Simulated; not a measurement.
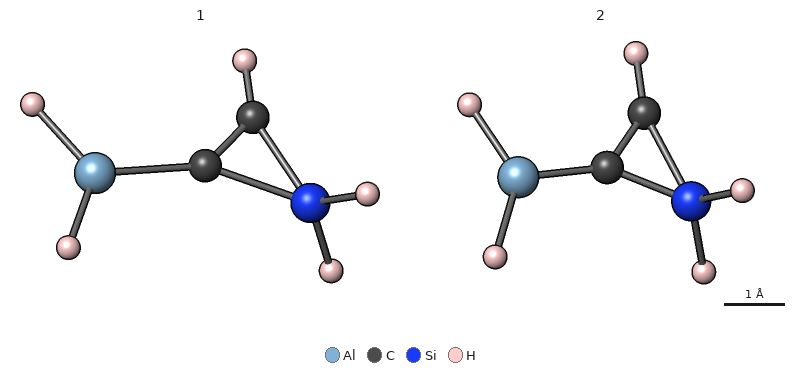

Two geometries of C₂H₅AlSi, drawn at one scale. One is the start of a relaxation, the other its converged end. Style: ball-and-stick. Shown from a free direction.

Computed with an electronic-structure code, RKS PBE-D4/def2-SVP. Settings: force threshold 0.03 eV/Å; at most 250 steps.

Which geometry has the lower energy?

Structure 1 is the relaxed one. After 6 geometry steps the energy has fallen by 4.272 eV. Largest force component: 12 eV/Å at the start, 0.0086 eV/Å at the end. The atom that moves furthest after the best rigid fit is an H atom (0.65 Å). By element the largest moves are H 0.65 Å, Al 0.40 Å, Si 0.33 Å, C 0.16 Å. Near-neighbour distances that change, for instance: Al–C 1.590 → 1.950 Å, C–Si 1.518 → 1.873 Å, Al–H 1.674 → 1.598 Å, C–H 1.165 → 1.104 Å. Bond angles that change, for instance: C–C–Si 55.3° → 70.2°, H–Al–H 133.2° → 121.0°, C–Al–H 107.7° → 119.6°. The run took 9.5 s on 2 threads of AMD EPYC 7B13, with other jobs on the host.
